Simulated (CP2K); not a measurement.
# Pyrrolidine: bond lengths and angles

Pyrrolidine (C₄H₉N), its geometry optimised with PBE in CP2K. Hydrogen atoms carry no label.

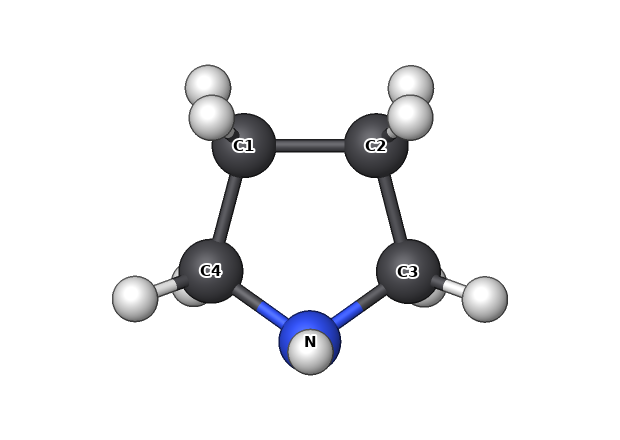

The atoms other than hydrogen don't lie in one plane. Among the bonds without hydrogen the shortest is an N–C bond with 1.474 Å, the longest a C–C bond with 1.554 Å.

| bond | length (Å) |
| --- | --- |
| C1–C2 | 1.554 |
| C1–C4 | 1.552 |
| C2–C3 | 1.552 |
| C3–N | 1.475 |
| N–C4 | 1.474 |

```
   angle  degrees
C2–C1–C4    104.4
C1–C2–C3    104.3
 C2–C3–N    107.2
 C3–N–C4    104.0
 C1–C4–N    107.1
```

Cost of the run (CP2K, relaxation, PBE, C4H9N, 14 atoms, basis TZV2P-MOLOPT): 2 min of wall time on 2 threads of Arm Neoverse V1, shared host.
